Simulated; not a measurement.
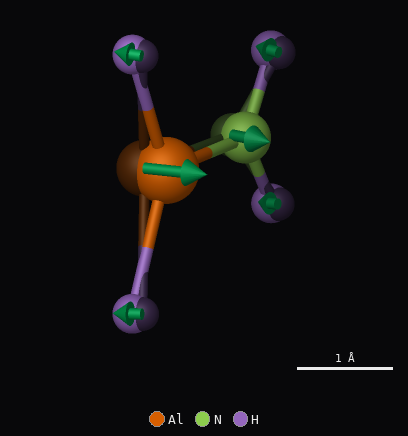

This is a relaxation of AlNH₄. The starting structure is drawn faded, the final one solid; green arrows show the displacements, magnified 3 times. The two geometries are superimposed by the best rigid fit.

A ball-and-stick model, seen from a free direction.

It is one of the separated reactants of a reaction.

Theory: RKS PBE0-D4/def2-TZVP. (force threshold 0.005 eV/Å; at most 200 steps)

Which element moves most?

Answer. Aluminium: up to 0.24 Å, against 0.17 Å for nitrogen.

What happened in the run?

Answer. After 5 geometry steps the energy has fallen by 0.256 eV. The largest force component goes from 1.2 to 0.00099 eV/Å. The atom that moves furthest after the best rigid fit is the Al atom (0.24 Å). By element the largest moves are Al 0.24 Å, N 0.17 Å, H 0.11 Å. Among the contacts that change: Al–N 1.810 → 1.766 Å, Al–H 1.606 → 1.583 Å. Among the angles between lasting bonds that change: H–Al–H 120.3° → 124.2°, Al–N–H 121.9° → 124.9°.

Run time: a run of the PBE0-D4/def2-TZVP relaxation behind this (6 atoms in its input) took 3.3 s (wall time) on 4 threads of Arm Neoverse V2. Command: `dft run in.yaml --threads 4 --pin off --events-out ev --progress --plain --max-ram 9574MiB`. The host was shared, so the time is rough. The program was a development build.
